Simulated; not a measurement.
## Te on Na(110): change of the work function

How does Te on the top site change the work function of Na(110) as the layer fills?

Calculated with an electronic-structure code; plane-wave DFT, PBE, built-in PAW.

## Step 1: The starting structure

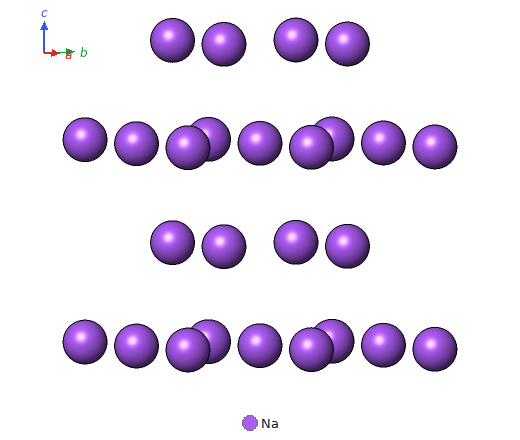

The starting structure, seen from the side, with the c axis up (sodium purple). 2×2×1 cells are drawn. Some periodic images of atoms are drawn too.

The cell holds 4 atoms: 4 Na. Its edges and angles: a = 3.663 Å, b = 3.663 Å, c = 26.973 Å, α = 90.0°, β = 90.0°, γ = 70.5°. Vacuum lies along c.

## Step 2: The clean slab

The bare slab comes first, as the zero from which every change is counted. The two lowest layers are held at bulk places and the upper ones relax. The dipole correction removes the false field that a one-sided slab makes across the periodic vacuum, so each face gets a flat vacuum level of its own.

input.yaml

```yaml
crystal:
  lattice:
    - [2.9910616844, -2.115, 0.0]
    - [2.9910616844, 2.115, 0.0]
    - [0.0, 0.0, 26.9731850533]
  atoms:
    - { symbol: Na, position: [0.0, 0.0, 0.3336647112] }
    - { symbol: Na, position: [0.5, 0.5, 0.4445549037] }
    - { symbol: Na, position: [0.0, 0.0, 0.5554450963] }
    - { symbol: Na, position: [0.5, 0.5, 0.6663352888] }
kpoints:
  mp_grid: { grid: [9, 9, 1] }
hamiltonian:
  xc: pbe
scf:
  occupations: { method: fermi_dirac, width: 0.1 }
  convergence: { dr2_threshold: 1.0e-08 }
efield:
  axis: 3
  dipole_correction: true
  ramp_position: 0.97
  ramp_width: 0.06
relax:
  f_tol: 0.02
  max_steps: 60
  constraints: [{ sites: [0, 1] }]
output:
  write_potential: true
  write_density: true
  volumetric_format: npy
```

Launch:

```
$ dft run input.yaml --threads 4 --pin off --max-ram 12288MiB --backend cpu --events-out ev --progress --plain --runs-dir out
```

Numbers of over 12 decimals in the logs are rounded to 6 here.

The program printed:

```text
Engine: dft, aarch64-unknown-linux-gnu
Pseudopotentials: kind: paw
Pseudopotential: Na, paw, valence charge 9, recommended cutoff 420 eV (normal), Na.paw
Functional definition: PBE
  parameter kappa = 0.804
  parameter beta = 0.066725
  exchange = pbe_x(kappa = kappa, mu = beta*pi^2/3)
  correlation = pbe_c(beta = beta)
Crystal: 4 atoms, lattice volume = 341.270 Å³
Basis set: ecut = 420 eV, 6633 PW (Γ), exchange–correlation on 50×50×384 points (8 copies of the dense FFT grid, shifted against one another)
Bands: 22, of which v1, the nominal top of the filled ones, is band 18 counted from 1 (17 counted from 0)
Symmetry: 4 space group operations
k-points: 25 of 81
Non-local potential: Na, projectors of the file, l = 0: 3, l = 1: 2, l = 2: 1
PAW form: soft (Blöchl's): semilocal exchange-correlation on the pseudo side does not see the compensation charge
PAW one-centre angular grid: Na, 110 points (default); XC on 64 Gauss nodes
Initial density: superposition of atomic densities (neutral atoms: chi_scale 0, normalization atom), corrected by the library's trained network
Initial wavefunctions: pseudopotential atomic-orbital guess
Functional: x = pbe(κ = 0.804, μ = 0.219515), c = pbe(β = 0.066725)
SCF iter   1: F=—  HF=-5945.391553 eV  |F-HF|=—  |Δ(HF+E_count)|=         —  Δρ=1.44e-3  dr2=2.26e-1  ethr=1.77e-3  p=-0.000 e·Å  D=-5.88e-14 V/Å  ΔV_dip=0.00 eV  dr2_dipole=1.47e-12  V_vac-E_F(+/−)=2.97/2.97 eV  ⟨swp⟩=7.3  Hψ=2695  notcnv=0
efield: sawtooth ramp at fractional position 0.9700 (set: `efield.ramp_position`, or a place that a band, a saddle search or an elastic batch's reference lends), width 0.0600; the density the first Hamiltonian is built on has a dipole p = -0.000 e·Å; the dipole correction subtracts the counter field D = -5.88e-14 V/Å, which shifts the + side's vacuum level by +0.00 eV against the − side's; the planar-averaged density in the ramp window peaks in size at 1.3e-5 e/Å³
preconditioner: auto → LDOS  [metal: Δε(μ)=0.109 eV  Ē_g=2.846 eV  σ=0.100 eV  W_gap=0.26  n_scr=28 (ndim 8)  ℏωp=4.0 eV  f_vac=0.509  D(μ)=2.00/eV (n_scr^D=8)  β→1.0]
SCF iter   2: F=—  HF=-5945.367714 eV  |F-HF|=—  |Δ(HF+E_count)|=   2.38e-2  Δρ=4.68e-4  dr2=9.49e-4  ethr=6.29e-4  p=0.000 e·Å  D=9.45e-7 V/Å  ΔV_dip=-0.00 eV  dr2_dipole=4.26e-9  V_vac-E_F(+/−)=2.88/2.88 eV  ⟨swp⟩=1.7  Hψ=769  notcnv=0
SCF iter   3: F=—  HF=-5945.367964 eV  |F-HF|=—  |Δ(HF+E_count)|=   2.49e-4  Δρ=2.28e-4  dr2=3.32e-4  ethr=2.64e-6  p=0.000 e·Å  D=7.22e-7 V/Å  ΔV_dip=-0.00 eV  dr2_dipole=4.99e-9  V_vac-E_F(+/−)=2.89/2.89 eV  ⟨swp⟩=2.0  Hψ=1019  notcnv=0
SCF iter   4: F=—  HF=-5945.367905 eV  |F-HF|=—  |Δ(HF+E_count)|=   5.88e-5  Δρ=5.62e-5  dr2=7.84e-5  ethr=9.22e-7  p=0.000 e·Å  D=2.21e-7 V/Å  ΔV_dip=-0.00 eV  dr2_dipole=2.71e-10  V_vac-E_F(+/−)=2.89/2.89 eV  ⟨swp⟩=2.2  Hψ=947  notcnv=0
SCF iter   5: F=—  HF=-5945.367894 eV  |F-HF|=—  |Δ(HF+E_count)|=   1.11e-5  Δρ=1.14e-5  dr2=1.79e-6  ethr=2.18e-7  p=0.000 e·Å  D=4.14e-10 V/Å  ΔV_dip=-0.00 eV  dr2_dipole=8.36e-11  V_vac-E_F(+/−)=2.89/2.89 eV  ⟨swp⟩=1.6  Hψ=572  notcnv=0
SCF iter   6: F=—  HF=-5945.367947 eV  |F-HF|=—  |Δ(HF+E_count)|=   5.35e-5  Δρ=2.53e-6  dr2=7.20e-8  ethr=4.98e-9  p=0.000 e·Å  D=1.77e-7 V/Å  ΔV_dip=-0.00 eV  dr2_dipole=9.74e-12  V_vac-E_F(+/−)=2.89/2.89 eV  ⟨swp⟩=1.9  Hψ=622  notcnv=0
SCF iter   7: F=-5945.367947 eV  HF=-5945.367947 eV  |F-HF|=2.09e-9  |Δ(HF+E_count)|=   3.52e-8  Δρ=4.59e-7  dr2=5.06e-9  ethr=2.78e-11  p=0.000 e·Å  D=1.75e-8 V/Å  ΔV_dip=-0.00 eV  dr2_dipole=4.19e-13  V_vac-E_F(+/−)=2.89/2.89 eV  ⟨swp⟩=7.6  Hψ=3155  notcnv=0
SCF 1 converged in 7 iterations: F = -5945.367947 eV  dr2 = 5.06e-9
  greatest PAW one-centre occupation: 0.999 electrons in one spin orbital (limit 2), on the Na atom at site 3 (counted from 0), in its partial waves of l = 0
relax step   1: F+E_penalty+E_count = -5945.36794749 eV  Δ(F+E_penalty+E_count) = +0.000e0 eV  max|allowed force component| = 2.825e-2 eV/Å  Δτ_max = 0.0000 Å  (7 SCF iters, accepted)
Initial density: handed on by an earlier stage of this run
Initial wavefunctions: those handed on with the density
iter 1 solved again at ethr=1.17e-6 eV; its pass at ethr=3.10e-3 eV (dr2=4.20e-4 eV) is discarded
SCF iter   1: F=—  HF=-5945.368450 eV  |F-HF|=—  |Δ(HF+E_count)|=         —  Δρ=6.86e-5  dr2=2.96e-4  ethr=1.17e-6  p=-0.000 e·Å  D=-1.36e-6 V/Å  ΔV_dip=0.00 eV  dr2_dipole=6.22e-5  V_vac-E_F(+/−)=2.89/2.89 eV  ⟨swp⟩=2.1  Hψ=1881  notcnv=0
efield: sawtooth ramp at fractional position 0.9700 (set: `efield.ramp_position`, or a place that a band, a saddle search or an elastic batch's reference lends), width 0.0600; the density the first Hamiltonian is built on has a dipole p = -0.000 e·Å; the dipole correction subtracts the counter field D = -1.36e-6 V/Å, which shifts the + side's vacuum level by +0.00 eV against the − side's; the planar-averaged density in the ramp window peaks in size at 1.3e-5 e/Å³
preconditioner: auto → LDOS  [metal: Δε(μ)=0.022 eV  Ē_g=2.816 eV  σ=0.100 eV  W_gap=0.05  n_scr=28 (ndim 8)  ℏωp=4.0 eV  f_vac=0.514  D(μ)=2.02/eV (n_scr^D=8)  β→1.0]
SCF iter   2: F=—  HF=-5945.368427 eV  |F-HF|=—  |Δ(HF+E_count)|=   2.29e-5  Δρ=1.72e-5  dr2=3.06e-6  ethr=8.22e-7  p=0.000 e·Å  D=2.03e-4 V/Å  ΔV_dip=-0.01 eV  dr2_dipole=7.76e-9  V_vac-E_F(+/−)=2.88/2.89 eV  ⟨swp⟩=1.3  Hψ=557  notcnv=0
SCF iter   3: F=—  HF=-5945.368489 eV  |F-HF|=—  |Δ(HF+E_count)|=   6.14e-5  Δρ=6.33e-6  dr2=5.28e-7  ethr=8.49e-9  p=0.000 e·Å  D=1.23e-4 V/Å  ΔV_dip=-0.00 eV  dr2_dipole=1.82e-8  V_vac-E_F(+/−)=2.88/2.88 eV  ⟨swp⟩=1.8  Hψ=611  notcnv=0
SCF iter   4: F=—  HF=-5945.368489 eV  |F-HF|=—  |Δ(HF+E_count)|=   9.88e-8  Δρ=3.97e-6  dr2=4.93e-8  ethr=1.47e-9  p=0.000 e·Å  D=1.00e-4 V/Å  ΔV_dip=-0.00 eV  dr2_dipole=6.67e-9  V_vac-E_F(+/−)=2.88/2.88 eV  ⟨swp⟩=2.0  Hψ=890  notcnv=0
SCF iter   5: F=-5945.368489 eV  HF=-5945.368489 eV  |F-HF|=7.58e-9  |Δ(HF+E_count)|=   1.11e-8  Δρ=9.76e-7  dr2=9.47e-9  ethr=2.78e-11  p=0.000 e·Å  D=8.70e-5 V/Å  ΔV_dip=-0.00 eV  dr2_dipole=1.70e-9  V_vac-E_F(+/−)=2.88/2.88 eV  ⟨swp⟩=7.5  Hψ=3225  notcnv=0
SCF 2 converged in 5 iterations: F = -5945.368489 eV  dr2 = 9.47e-9
relax step   2: F+E_penalty+E_count = -5945.36848896 eV  Δ(F+E_penalty+E_count) = -5.415e-4 eV  max|allowed force component| = 2.331e-2 eV/Å  Δτ_max = 0.0252 Å  (5 SCF iters, accepted)
SCF iter   1: F=—  HF=-5945.369434 eV  |F-HF|=—  |Δ(HF+E_count)|=         —  Δρ=2.22e-4  dr2=5.70e-3  ethr=6.14e-5  p=0.000 e·Å  D=8.48e-5 V/Å  ΔV_dip=-0.00 eV  dr2_dipole=2.93e-3  V_vac-E_F(+/−)=2.88/2.89 eV  ⟨swp⟩=3.6  Hψ=1367  notcnv=0
efield: sawtooth ramp at fractional position 0.9700 (set: `efield.ramp_position`, or a place that a band, a saddle search or an elastic batch's reference lends), width 0.0600; the density the first Hamiltonian is built on has a dipole p = 0.000 e·Å; the dipole correction subtracts the counter field D = 8.48e-5 V/Å, which shifts the + side's vacuum level by -0.00 eV against the − side's; the planar-averaged density in the ramp window peaks in size at 1.1e-5 e/Å³
preconditioner: auto → LDOS  [metal: Δε(μ)=0.065 eV  Ē_g=2.819 eV  σ=0.100 eV  W_gap=0.16  n_scr=28 (ndim 8)  ℏωp=4.0 eV  f_vac=0.515  D(μ)=2.02/eV (n_scr^D=8)  β→1.0]
SCF iter   2: F=—  HF=-5945.369426 eV  |F-HF|=—  |Δ(HF+E_count)|=   8.56e-6  Δρ=9.09e-5  dr2=1.85e-3  ethr=1.58e-5  p=0.003 e·Å  D=1.61e-3 V/Å  ΔV_dip=-0.04 eV  dr2_dipole=1.19e-3  V_vac-E_F(+/−)=2.85/2.90 eV  ⟨swp⟩=1.1  Hψ=752  notcnv=0
SCF iter   3: F=—  HF=-5945.369362 eV  |F-HF|=—  |Δ(HF+E_count)|=   6.31e-5  Δρ=3.74e-5  dr2=1.89e-4  ethr=5.13e-6  p=0.002 e·Å  D=8.29e-4 V/Å  ΔV_dip=-0.02 eV  dr2_dipole=1.09e-4  V_vac-E_F(+/−)=2.87/2.89 eV  ⟨swp⟩=1.0  Hψ=550  notcnv=0
SCF iter   4: F=—  HF=-5945.369357 eV  |F-HF|=—  |Δ(HF+E_count)|=   5.70e-6  Δρ=1.20e-5  dr2=1.76e-5  ethr=5.26e-7  p=0.001 e·Å  D=3.32e-4 V/Å  ΔV_dip=-0.01 eV  dr2_dipole=9.90e-6  V_vac-E_F(+/−)=2.87/2.88 eV  ⟨swp⟩=1.1  Hψ=553  notcnv=0
SCF iter   5: F=—  HF=-5945.369362 eV  |F-HF|=—  |Δ(HF+E_count)|=   5.62e-6  Δρ=4.57e-6  dr2=2.64e-6  ethr=4.89e-8  p=0.001 e·Å  D=3.59e-4 V/Å  ΔV_dip=-0.01 eV  dr2_dipole=1.51e-6  V_vac-E_F(+/−)=2.87/2.88 eV  ⟨swp⟩=1.0  Hψ=550  notcnv=0
SCF iter   6: F=—  HF=-5945.369416 eV  |F-HF|=—  |Δ(HF+E_count)|=   5.35e-5  Δρ=3.42e-6  dr2=4.88e-8  ethr=7.33e-9  p=0.001 e·Å  D=3.67e-4 V/Å  ΔV_dip=-0.01 eV  dr2_dipole=1.04e-8  V_vac-E_F(+/−)=2.87/2.88 eV  ⟨swp⟩=1.0  Hψ=550  notcnv=0
SCF iter   7: F=-5945.369416 eV  HF=-5945.369416 eV  |F-HF|=1.09e-8  |Δ(HF+E_count)|=   1.08e-8  Δρ=2.57e-7  dr2=6.62e-9  ethr=2.78e-11  p=0.001 e·Å  D=3.63e-4 V/Å  ΔV_dip=-0.01 eV  dr2_dipole=5.71e-9  V_vac-E_F(+/−)=2.87/2.88 eV  ⟨swp⟩=7.6  Hψ=3004  notcnv=0
SCF 3 converged in 7 iterations: F = -5945.369416 eV  dr2 = 6.62e-9
relax step   3: F+E_penalty+E_count = -5945.36941578 eV  Δ(F+E_penalty+E_count) = -9.268e-4 eV  max|allowed force component| = 4.559e-3 eV/Å  Δτ_max = 0.0722 Å  (7 SCF iters, accepted)
SCF iter   1: F=—  HF=-5945.369453 eV  |F-HF|=—  |Δ(HF+E_count)|=         —  Δρ=8.52e-5  dr2=7.05e-4  ethr=3.10e-5  p=0.001 e·Å  D=3.63e-4 V/Å  ΔV_dip=-0.01 eV  dr2_dipole=2.81e-4  V_vac-E_F(+/−)=2.87/2.88 eV  ⟨swp⟩=3.0  Hψ=1178  notcnv=0
efield: sawtooth ramp at fractional position 0.9700 (set: `efield.ramp_position`, or a place that a band, a saddle search or an elastic batch's reference lends), width 0.0600; the density the first Hamiltonian is built on has a dipole p = 0.001 e·Å; the dipole correction subtracts the counter field D = 3.63e-4 V/Å, which shifts the + side's vacuum level by -0.01 eV against the − side's; the planar-averaged density in the ramp window peaks in size at 9.0e-6 e/Å³
preconditioner: auto → LDOS  [metal: Δε(μ)=0.073 eV  Ē_g=2.820 eV  σ=0.100 eV  W_gap=0.18  n_scr=28 (ndim 8)  ℏωp=4.0 eV  f_vac=0.517  D(μ)=2.02/eV (n_scr^D=8)  β→1.0]
SCF iter   2: F=—  HF=-5945.369434 eV  |F-HF|=—  |Δ(HF+E_count)|=   1.92e-5  Δρ=2.34e-5  dr2=4.74e-5  ethr=1.96e-6  p=0.001 e·Å  D=7.19e-4 V/Å  ΔV_dip=-0.02 eV  dr2_dipole=2.88e-5  V_vac-E_F(+/−)=2.87/2.89 eV  ⟨swp⟩=1.1  Hψ=753  notcnv=0
SCF iter   3: F=—  HF=-5945.369426 eV  |F-HF|=—  |Δ(HF+E_count)|=   8.11e-6  Δρ=8.65e-6  dr2=1.59e-6  ethr=1.32e-7  p=0.001 e·Å  D=5.13e-4 V/Å  ΔV_dip=-0.01 eV  dr2_dipole=3.99e-7  V_vac-E_F(+/−)=2.87/2.88 eV  ⟨swp⟩=1.2  Hψ=554  notcnv=0
SCF iter   4: F=—  HF=-5945.369476 eV  |F-HF|=—  |Δ(HF+E_count)|=   5.06e-5  Δρ=4.94e-6  dr2=1.47e-7  ethr=4.43e-9  p=0.001 e·Å  D=4.38e-4 V/Å  ΔV_dip=-0.01 eV  dr2_dipole=1.50e-8  V_vac-E_F(+/−)=2.87/2.88 eV  ⟨swp⟩=2.0  Hψ=646  notcnv=0
SCF iter   5: F=—  HF=-5945.369476 eV  |F-HF|=—  |Δ(HF+E_count)|=   1.91e-8  Δρ=1.73e-6  dr2=2.47e-8  ethr=4.09e-10  p=0.001 e·Å  D=4.28e-4 V/Å  ΔV_dip=-0.01 eV  dr2_dipole=2.35e-9  V_vac-E_F(+/−)=2.87/2.88 eV  ⟨swp⟩=2.0  Hψ=897  notcnv=0
SCF iter   6: F=-5945.369476 eV  HF=-5945.369476 eV  |F-HF|=1.17e-9  |Δ(HF+E_count)|=  1.71e-10  Δρ=4.53e-7  dr2=1.63e-9  ethr=2.78e-11  p=0.001 e·Å  D=4.17e-4 V/Å  ΔV_dip=-0.01 eV  dr2_dipole=3.74e-10  V_vac-E_F(+/−)=2.87/2.88 eV  ⟨swp⟩=6.9  Hψ=2914  notcnv=0
SCF 4 converged in 6 iterations: F = -5945.369476 eV  dr2 = 1.63e-9
relax step   4: F+E_penalty+E_count = -5945.36947629 eV  Δ(F+E_penalty+E_count) = -6.051e-5 eV  max|allowed force component| = 1.912e-3 eV/Å  Δτ_max = 0.0281 Å  (6 SCF iters, accepted)
NSCF: frozen V_eff on 25 k-points
the band table was solved once a step of the walk had ended and its energy, with any forces and stress, was formed, with the checks that follow a solve (2921 applications of the Hamiltonian). They found nothing against the state; the energy, forces and stress were not computed again (output.eigenvalues in the input reference)
WARN: The output density's exchange-correlation potential varies sharply where the density is thin. Do not read a vacuum level from v_tot or v_xc, or from such a field of the output density. On a cell that repeats whose density bears no net charge and no dipole along the vacuum's axis use v_es (v_loc + v_h of the components); under efield.dipole_correction with no amplitude use v_es + v_field, which holds any externa [...]
SCF converged after 6 iterations
Free energy (F): -5945.369476 eV
Harris-Foulkes:  -5945.369476 eV  (|F-HF|=1.17e-9)
Internal energy: -5945.301946 eV  (E = F + TS)
E sigma→0 (E₀):  -5945.335711 eV
Entropy (-TS):   -0.067530 eV (-16.883 meV/atom)
Fermi energy:    -0.805159 eV
Dipole field:    D = 0.000397 V/Å  (p = 0.000749 e·Å, saw-weighted, corrected)
Work function:   Φ+ = 2.8726 eV   Φ− = 2.8834 eV
Levels:          The Fermi level and band energies are counted from a zero that moves with the ramp; work functions are not
--- Per-component energies (eV) ---
  E_band       = -1059.386968
  E_kinetic    = 480.220262
  E_local      = -19528.336378  (includes V_loc(G=0)·N_el)
  E_nonlocal   = 460.329436
  E_hartree    = 8942.282989
  E_xc         = -152.862578
  E_vxc        = -196.383604  (∫ρ·V_xc dr)
  E_paw        = -1052.683816  (= ΣΔE_a)
  E_vpaw       = -159.782554  (= ΣTr[D̂ρ^β])
  E_aug_tail   = -0.000123  (compensation charges beyond the density's cutoff)
  E_efield     = 0.000000  (sawtooth field / dipole correction)
  E_vefield    = 0.000624  (∫n·V_field dr)
  E_ewald      = 4905.748262
  E_smearing   = -0.067530  (= −TS)
  E_closure    = -0.000000  (closes the sum)
  Σ components = -5945.369476   (vs F -5945.369476, Δ=0.00e0)
--- Forces (eV/Å), atoms counted from 1 ---
  atom   1  Na     0.00000000     0.00000000     0.02765441
  atom   2  Na     0.00000000     0.00000000    -0.02919720
  atom   3  Na     0.00000000     0.00000000     0.00191242
  atom   4  Na     0.00000000     0.00000000    -0.00036806
  max |Σ_I F_I| component: 1.56e-6 eV/Å
--- Band table (eV; the first three rows and the last of 25) ---
  k-point 0: bands = [... 14 lower, -25.7269, -25.7211, -3.8813, -3.3124, -2.3803, -1.1626, -0.0536, 1.2776]
  k-point 1: bands = [... 14 lower, -25.7280, -25.7224, -3.7212, -3.1535, -2.2232, -1.0078, 0.0937, 1.4299]
  k-point 2: bands = [... 14 lower, -25.7288, -25.7238, -3.2438, -2.6796, -1.7546, -0.5467, 0.5359, 1.8694]
  k-point 24: bands = [... 14 lower, -25.7379, -25.7274, 0.1714, 0.6546, 0.6841, 1.2170, 1.5539, 2.0480]
--- Relaxed structure (4 steps of the walk, 4 accepted, 0 SCFs on fresh bases) ---
  F+E_penalty+E_count = -5945.36947629 eV   max|allowed force component| = 1.912e-3 eV/Å
  atoms:
    - { symbol: Na, position: [0.0, 0.0, 0.3336647112] }
    - { symbol: Na, position: [0.500000, 0.500000, 0.4445549037] }
    - { symbol: Na, position: [0.0, 0.0, 0.553632] }
    - { symbol: Na, position: [0.500000, 0.500000, 0.661683] }
```

It took 8.3 s on 4 threads of Arm Neoverse V2, shared host; peak memory 0.59 GiB; 32 s of CPU time.

Relaxation path:

```tsv
step	energy less that of the first step (eV)	largest force component (eV/Å)
1	0.0000	0.0283
2	-0.0005	0.0233
3	-0.0015	0.0046
4	-0.0015	0.0019
```

Forces are held to the 4 operations that the run works with; a distortion that breaks them can't arise in this run.

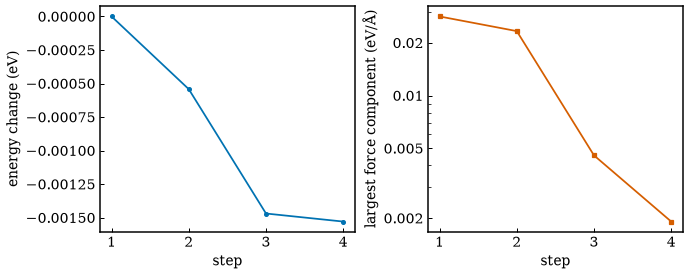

Energy and largest force along the relaxation.

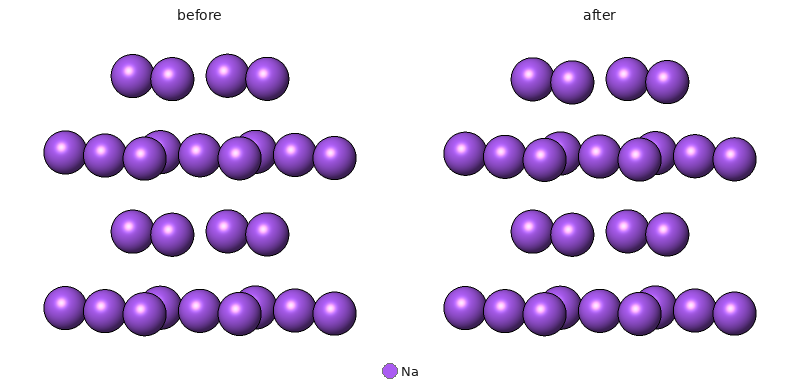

The structure before and after the relaxation, drawn at the same scale.

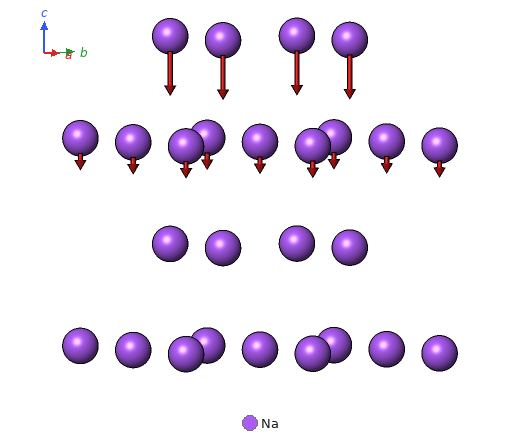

Displacements in the relaxation, exaggerated; the longest in the cell stands for 0.13 Å. 2×2×1 cells are drawn. Some periodic images of atoms are drawn too.

The atoms that moved most (Å):

```tsv
atom	dx	dy	dz	length
Na4	0.000	0.000	-0.125	0.125
Na3	0.000	0.000	-0.049	0.049
```

Numbers from this step:

```
energy at zero smearing   : -5945.3357 eV
work function, upper face : 2.873 eV
dipole along the normal   : 7.49e-4 e·Å
```

Running mean over 2.991 Å of the planar mean; the ramp of the sawtooth is left out. Table of electron's electrostatic potential energy less the Fermi level by z:

```tsv
z (Å)	electron's electrostatic potential energy less the Fermi level (eV)
4	2.88
6	2.70
8	-0.446
10	-0.884
12	-0.872
14	-0.920
16	-0.999
18	-0.957
20	2.15
22	2.85
```

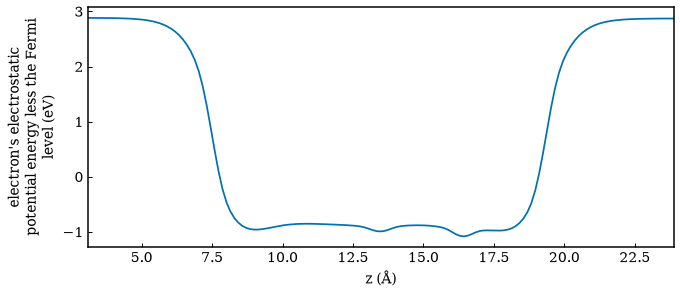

Electron's electrostatic potential energy less the Fermi level against z.

The relaxation took 4 steps and lowered the energy by 0.0015 eV; the largest force on the free atoms ends at 0.0019 eV/Å.

The work function of the upper face is 2.87 eV.

(Part 1 of 6 ends here.)

[Logs are printed without paths, hosts, clocks, repeated set-up lines and the standing remarks that a program may print on its own settings, such as how far it seeks lower states.]

[Hosts, paths, dates, database ids (printed as entryN), source tags and the programs' standing remarks are cut or masked in the printed files.]

[Maps of the electrostatic potential energy from the program leave out the sawtooth potential of an applied field or a dipole correction, so their vacuum need not be flat; planar profiles and work functions include it.]
